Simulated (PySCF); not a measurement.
# singlet [C3H3]− at 6 levels

Aim: a comparison of 6 runs (B3LYP/def2-SVPD, CAM-B3LYP/def2-SVPD, M06-2X/def2-SVPD, PBE/def2-SVPD, r2SCAN/def2-SVPD, wB97M-V/def2-SVPD) of singlet [C3H3]−. Input form: a Python script.

The calculation is run with PySCF 2.14.0.

1 further run of the same task is left out (set aside as unsound or not needed).

### 1 Starting point

[C3H3]− has 6 atoms, charge -1, and is taken as a singlet. As SMILES of the parent species, `[CH]1C=C1`. The coordinates come from a PBE0-D4/def2-TZVP relaxation. That shape belongs to the parent species and isn't relaxed for this state.

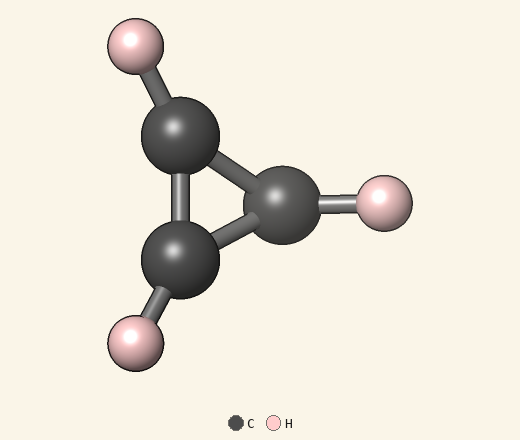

The structure, seen from a chosen angle (carbon dark grey, hydrogen pink).

### 2 A single-point energy at B3LYP/def2-SVPD (run 1)

Contents of run.py:

```python
from pyscf import gto, dft

mol = gto.Mole()
mol.atom = [
    ('C', (-0.672510, -0.511460, -0.389220)),
    ('C', (0.569550, 0.236690, -0.449260)),
    ('C', (0.154530, -0.120620, 0.737460)),
    ('H', (-1.684210, -0.200530, -0.649440)),
    ('H', (1.315420, 0.727680, -1.051860)),
    ('H', (0.317210, -0.131770, 1.802310)),
]
mol.verbose = 3
mol.basis = 'def2-svpd'
mol.charge = -1
mol.spin = 0
mol.max_memory = 1860
mol.build()

mf = dft.RKS(mol)
mf.xc = 'b3lyp'
mf.conv_tol = 1e-10
mf.grids.level = 5
mf.kernel()
if not mf.converged:
    mf = mf.newton().run(mf.mo_coeff, mf.mo_occ)

etot = mf.e_tot
print('E(%s) = %.9f' % ('B3LYP', etot))
```

Command:

```console
$ OMP_NUM_THREADS=1 python run.py
```

Log:

```text
converged SCF energy = -115.825073867196
E(B3LYP) = -115.825073867
```

Run time: 15 s. Hardware: 1 thread of Arm Neoverse V1, shared host; peak memory 0.4 GiB.

### 3 A single-point energy at CAM-B3LYP/def2-SVPD (run 2)

Contents of mol.xyz:

```xyz
6
C3H3
C     -0.672510    -0.511460    -0.389220
C      0.569550     0.236690    -0.449260
C      0.154530    -0.120620     0.737460
H     -1.684210    -0.200530    -0.649440
H      1.315420     0.727680    -1.051860
H      0.317210    -0.131770     1.802310
```

Contents of job.py:

```python
from pyscf import gto, dft

molecule = gto.M(
    atom='mol.xyz',
    charge=-1,
    verbose=4,
    max_memory=1860,
    basis='def2-svpd',
    spin=0,
)

mf = dft.RKS(molecule)
mf.xc = 'cam-b3lyp'
mf.conv_tol = 1e-10
mf.grids.level = 5
mf.kernel()
if not mf.converged:
    mf = mf.newton().run(mf.mo_coeff, mf.mo_occ)

etot = mf.e_tot
print(f'total energy: {etot:.8f} hartree')
```

Command:

```console
$ OMP_NUM_THREADS=1 python job.py
```

Log:

```text
PySCF version 2.14.0

[... 82 lines left out ...]
converged SCF energy = -115.750226116226
total energy: -115.75022612 hartree
```

It took 20 s on 1 thread of Arm Neoverse V1, shared host; peak memory 0.4 GiB.

Runs 3 to 5 aren't shown in full; the table further down has their settings and results.

### 4 The energy at wB97M-V/def2-SVPD (run 6)

Contents of calc.py:

```python
from pyscf import gto, dft

system = gto.Mole()
system.atom = '''
C     -1.270860    -0.966519    -0.735519
C      1.076294     0.447279    -0.848978
C      0.292019    -0.227939     1.393597
H     -3.182696    -0.378947    -1.227264
H      2.485784     1.375116    -1.987727
H      0.599440    -0.249009     3.405872
'''
system.basis = 'def2-svpd'
system.max_memory = 1860
system.unit = 'bohr'
system.verbose = 3
system.spin = 0
system.charge = -1
system.build()

myscf = dft.RKS(system, xc='wb97m-v')
myscf.conv_tol = 1e-10
myscf.nlcgrids.level = 1
myscf.grids.level = 5
myscf.kernel()
if not myscf.converged:
    myscf = myscf.newton().run(myscf.mo_coeff, myscf.mo_occ)

energy = myscf.e_tot
print('E = %.10f Eh' % energy)
```

Command:

```console
$ OMP_NUM_THREADS=1 python calc.py
```

Log:

```text
converged SCF energy = -115.764230776146
E = -115.7642307761 Eh
```

It took 71 s on 1 thread of Arm Neoverse V1, shared host; peak memory 0.45 GiB.

### 5 Overview of the runs

```
run                level  nlc grid  energy (Eh)  HOMO energy (eV)  LUMO energy (eV)  HOMO–LUMO gap (eV)  wall time
  1      B3LYP/def2-SVPD         –  -115.825074              3.62              5.11                1.49       15 s
  2  CAM-B3LYP/def2-SVPD         –  -115.750226              2.23              5.94                3.71       20 s
  3     M06-2X/def2-SVPD         –  -115.767132              2.42              5.53                3.11       33 s
  4        PBE/def2-SVPD         –  -115.669313              4.36              4.59                0.23       15 s
  5     r2SCAN/def2-SVPD         –  -115.741711              4.37              4.91                0.53       29 s
  6    wB97M-V/def2-SVPD         1  -115.764231              1.33              6.18                4.85       71 s
```

### 6 Outcome

```
                                                    quantity          value
                                         run 6: total energy  -115.76423 Eh
                                          run 6: HOMO energy        1.33 eV
                                          run 6: LUMO energy        6.18 eV
run 6: HOMO–LUMO gap (to an unbound level, set by the basis)        4.85 eV
```

**Reading.** The HOMO–LUMO gap runs from 0.23 eV (PBE/def2-SVPD) to 4.85 eV (wB97M-V/def2-SVPD). The empty levels of an anion lie above zero and hang on the basis. Totals of different functionals can't be ranked against each other. In runs 1, 2, 3, 4, 5, 6 the HOMO lies above zero, so the outermost electron may be held by the basis alone. All runs together took 3 min, the longest 71 s.
